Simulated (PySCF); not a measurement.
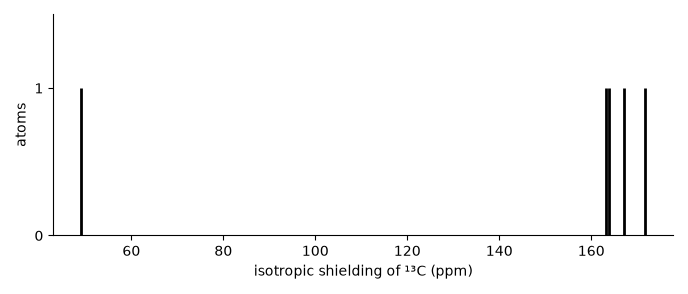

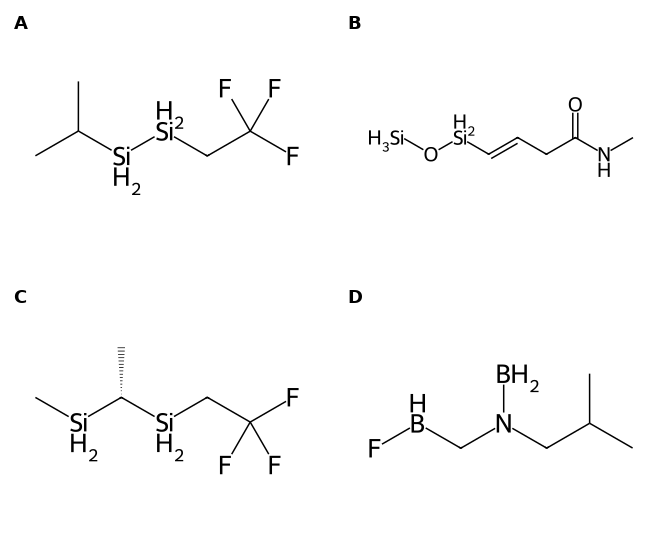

The sticks are computed shieldings of one of the molecules, for one fixed geometry (GFN2-xTB) with near-equal lines merged to their mean. Low shielding means a high chemical shift. Method: GIAO PBE0/pcSseg-1 NMR shielding, non-relativistic, gas phase (PySCF 2.14.0).

> Match the spectrum to a structure.

A, `CC(C)[SiH2][SiH2]CC(F)(F)F`. Its 5 C atoms give lines at 49.1, 163.2, 163.9, 167.1, 171.7 ppm.

The geometry is semi-empirical. Around B, Si such bond lengths and angles can be off by a tenth of an ångström or more and by several degrees, and values that hang on the shape move with them.

Run times: 4 timed runs behind this (PBE0/pcSseg-1 NMR shielding; inputs of 23 atoms) took 86 s to 2 min of wall time each, on one thread of Arm Neoverse N1. The hosts were shared with other jobs.
